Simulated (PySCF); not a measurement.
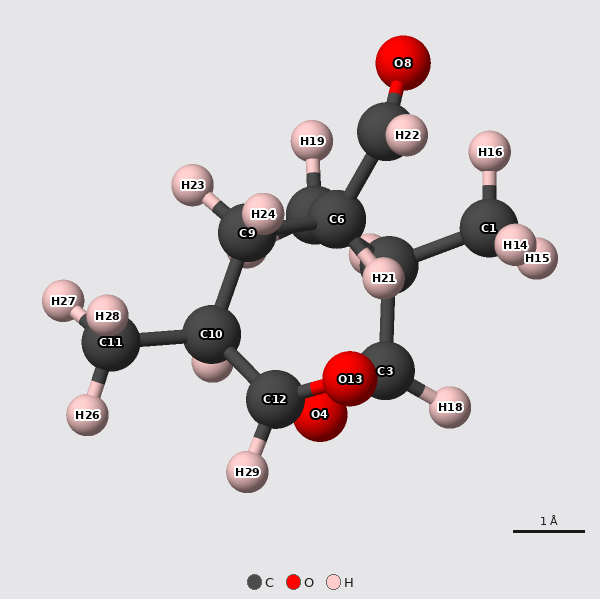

Figure 1. The structure as given in the input (ball-and-stick view, seen at a tilt; atoms are numbered from 1 in the order of the input).

NMR shielding calculation, with input and output: C₁₀H₁₆O₃

- system: C₁₀H₁₆O₃
- method: GIAO PBE0/6-31G* NMR shielding, non-relativistic, gas phase (PySCF 2.14.0)

The geometry comes from this level: GFN2-xTB. Figures and captions count atoms from 1; the log counts them from 0 in places.

## Output
```
coarse grid: 24040 points
cycle   1  E = -615.4085279440  dE =  1.935e+00  |g| = 1.246e+00  |ddm| = 4.949e+00
cycle   2  E = -614.5032170641  dE =  9.053e-01  |g| = 2.482e+00  |ddm| = 3.344e+00
cycle   3  E = -615.7225655112  dE = -1.219e+00  |g| = 2.043e-01  |ddm| = 2.468e+00
cycle   4  E = -615.7318563960  dE = -9.291e-03  |g| = 8.490e-02  |ddm| = 3.047e-01
cycle   5  E = -615.7335349900  dE = -1.679e-03  |g| = 2.009e-02  |ddm| = 1.019e-01
cycle   6  E = -615.7336039158  dE = -6.893e-05  |g| = 1.000e-02  |ddm| = 2.278e-02
cycle   7  E = -615.7336217731  dE = -1.786e-05  |g| = 3.012e-03  |ddm| = 9.261e-03
cycle   8  E = -615.7336235761  dE = -1.803e-06  |g| = 7.338e-04  |ddm| = 3.531e-03
final grid: 231656 points
cycle   9  E = -615.6226349080  dE = -8.093e-05  |g| = 1.633e-02  |ddm| = 5.367e-02
cycle  10  E = -615.6225152171  dE =  1.197e-04  |g| = 2.950e-02  |ddm| = 3.926e-02
cycle  11  E = -615.6226930281  dE = -1.778e-04  |g| = 3.250e-03  |ddm| = 2.583e-02
cycle  12  E = -615.6226953152  dE = -2.287e-06  |g| = 3.508e-04  |ddm| = 3.000e-03
cycle  13  E = -615.6226953403  dE = -2.510e-08  |g| = 1.566e-04  |ddm| = 5.292e-04
cycle  14  E = -615.6226953443  dE = -4.017e-09  |g| = 8.481e-05  |ddm| = 1.913e-04
cycle  15  E = -615.6226953456  dE = -1.345e-09  |g| = 1.998e-05  |ddm| = 8.083e-05
cycle  16  E = -615.6226953457  dE = -8.049e-11  |g| = 3.374e-06  |ddm| = 2.001e-05
```

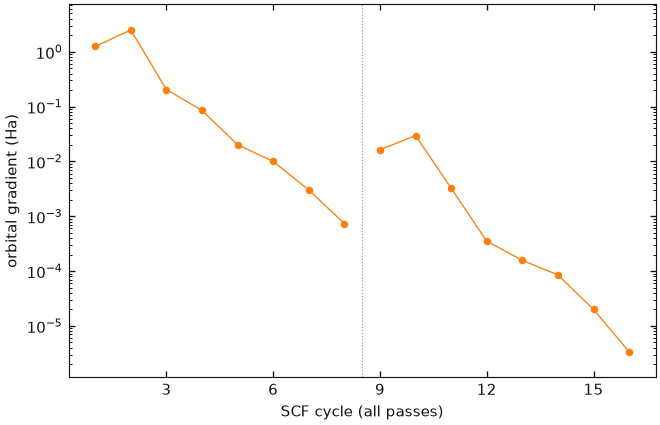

Figure 2. Convergence of the self-consistent field: orbital gradient against the SCF cycle. The dotted line marks the change from a coarse to the final integration grid. The first 8 cycles use a coarse grid, the final grid takes over at cycle 9, and the field converges after 16 cycles in all.

```
converged SCF energy = -615.6226953457

GIAO shielding tensors (ppm)
atom      isotropic    diamagn.    paramagn.     s11        s22        s33       span
  0 C      182.658     250.004     -67.345    170.977    184.114    192.884     21.907
  1 C      151.144     247.208     -96.064    128.982    153.220    171.231     42.249
  2 C       -1.771     247.517    -249.288    -84.463    -21.405    100.554    185.017
  3 O     -274.724     403.694    -678.418   -850.483   -356.243    382.554   1233.037
  4 C      172.250     250.896     -78.646    153.370    174.300    189.079     35.709
  5 C      148.353     251.114    -102.761    126.757    149.535    168.768     42.011
  6 C        3.579     252.628    -249.049    -84.173     -9.594    104.506    188.679
  7 O     -262.106     397.515    -659.621   -812.071   -364.193    389.947   1202.018
  8 C      165.199     247.824     -82.625    154.259    162.195    179.143     24.885
  9 C      153.981     251.316     -97.335    126.490    158.132    177.321     50.831
 10 C      180.125     246.849     -66.724    167.879    177.197    195.299     27.420
 11 C        1.320     248.163    -246.843    -84.626    -14.045    102.630    187.256
 12 O     -262.903     402.355    -665.257   -822.733   -356.450    390.475   1213.207
 13 H       31.744      31.983      -0.239     26.752     32.645     35.834      9.082
 14 H       31.111      30.387       0.725     26.775     28.080     38.479     11.704
 15 H       31.044      30.857       0.188     26.046     30.896     36.191     10.145
 16 H       30.170      31.134      -0.964     25.207     29.682     35.622     10.415
 17 H       22.466      28.152      -5.686     19.692     20.980     26.725      7.033
 18 H       29.953      34.702      -4.749     26.951     28.046     34.863      7.912
 19 H       30.714      34.970      -4.256     26.059     30.873     35.211      9.151
 20 H       29.988      36.517      -6.528     24.932     31.734     33.300      8.368
 21 H       22.306      29.095      -6.788     19.360     21.011     26.549      7.189
 22 H       31.652      33.965      -2.313     26.493     32.489     35.974      9.481
 23 H       30.255      33.632      -3.377     26.898     29.104     34.762      7.864
 24 H       28.522      33.809      -5.287     21.608     29.978     33.982     12.374
 25 H       30.717      29.433       1.284     26.430     28.201     37.518     11.088
 26 H       31.215      29.810       1.405     26.972     30.166     36.507      9.536
 27 H       31.575      29.461       2.114     26.986     30.163     37.578     10.592
 28 H       22.276      27.694      -5.418     19.231     21.243     26.354      7.124
```

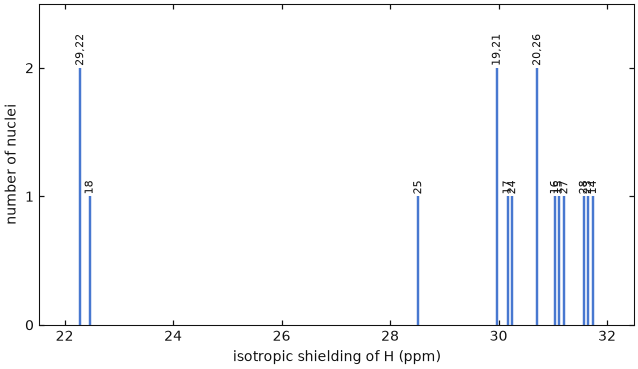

Figure 3. Isotropic shieldings of the hydrogen nuclei in this fixed geometry, labelled by atom number; shielding grows to the right, so chemical shift grows to the left. The least shielded is H29 (22.3 ppm), the most shielded H14 (31.7 ppm).

This output came from the following input.

## Input
```
{"job": {"xc": "PBE0", "basis": "6-31G*", "kind": "nmr", "pop": false}, "charge": 0, "multiplicity": 1}
C      2.476340     1.512196     1.303083
C      2.277243     0.410463     0.263098
C      2.162342    -0.940735     0.916252
O      1.500669    -1.859412     0.515517
C      1.111896     0.676151    -0.696992
C     -0.229145     0.875702     0.018028
C     -0.540067     2.336365     0.220421
O      0.108630     3.259147    -0.186059
C     -1.406260     0.233941    -0.739129
C     -1.454480    -1.285466    -0.556324
C     -2.380434    -1.949634    -1.577267
C     -1.877652    -1.665196     0.836293
O     -2.050750    -0.909898     1.752658
H      1.650313     1.538220     2.009578
H      3.397466     1.351716     1.858978
H      2.530271     2.479216     0.810848
H      3.196181     0.347122    -0.338265
H      2.783676    -1.047395     1.826963
H      1.328339     1.576512    -1.276134
H      1.044834    -0.165359    -1.387762
H     -0.209747     0.424635     1.015100
H     -1.472945     2.502206     0.793292
H     -1.323781     0.478173    -1.799790
H     -2.344332     0.653380    -0.367068
H     -0.449080    -1.709527    -0.671578
H     -2.417523    -3.024641    -1.418859
H     -2.022470    -1.762906    -2.586526
H     -3.389119    -1.551055    -1.491264
H     -2.020323    -2.755967     0.963767
```

The first line tells a small driver script what to run in PySCF; the rest is the geometry in Å.

Command:
```bash
OMP_NUM_THREADS=1 python <driver script> task.json out
```

## Results in brief

```json
{"quantity": "outcome", "value": "converged"}
{"quantity": "total energy", "value": "−615.622695 hartree"}
{"quantity": "HOMO", "value": "−7.04 eV"}
{"quantity": "LUMO", "value": "−0.69 eV"}
{"quantity": "dipole moment", "value": "1.98 D"}
{"quantity": "isotropic shielding, C", "value": "−1.8 to 182.7 ppm"}
{"quantity": "isotropic shielding, O", "value": "−274.7 to −262.1 ppm"}
{"quantity": "isotropic shielding, H", "value": "22.3 to 31.7 ppm"}
{"quantity": "hardware", "value": "1 CPU thread, shared host"}
{"quantity": "wall time", "value": "49 s"}
{"quantity": "peak memory", "value": "1.3 GiB"}
```

Hardware: one thread of Arm Neoverse V2. The machine was shared with other jobs.
